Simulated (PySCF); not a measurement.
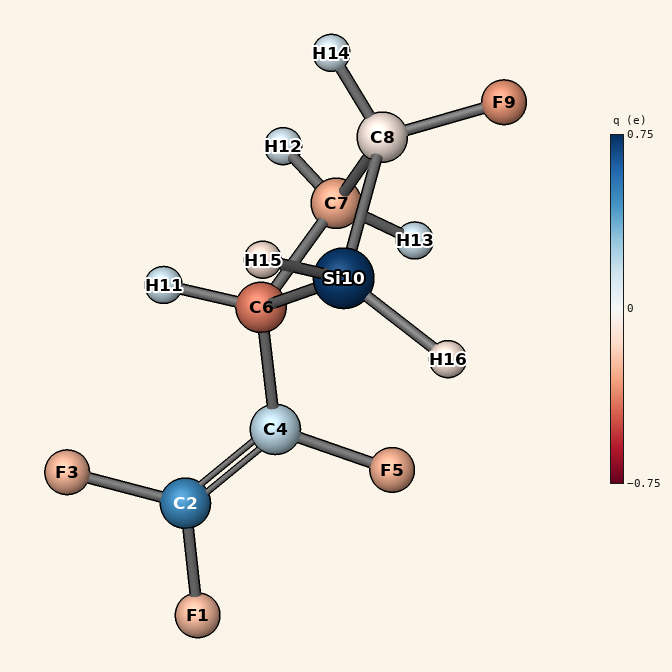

Atoms are coloured by their IAO charges. The computed structure is the end point of a GFN2-xTB optimisation. No frequency run is at hand to confirm it as a minimum. Level of theory: PBE0/pcSseg-1, gas phase (PySCF 2.14.0).

Give the IAO charges atom by atom.

| atom | value (e) |
| --- | --- |
| F1 | −0.24 |
| C2 | 0.49 |
| F3 | −0.25 |
| C4 | 0.19 |
| F5 | −0.27 |
| C6 | −0.39 |
| C7 | −0.28 |
| C8 | −0.07 |
| F9 | −0.32 |
| Si10 | 0.72 |
| H11 | 0.17 |
| H12 | 0.15 |
| H13 | 0.16 |
| H14 | 0.14 |
| H15 | −0.11 |
| H16 | −0.09 |

The geometry is semi-empirical. Around Si such bond lengths and angles can be off by a tenth of an ångström or more and by several degrees, and values that hang on the shape move with them.

The PBE0/pcSseg-1 NMR shielding run behind this (16 atoms in its input) took 72 s on one thread of Arm Neoverse N1, with a peak memory of 0.92 GiB. The host was shared with other jobs, which can slow a run.
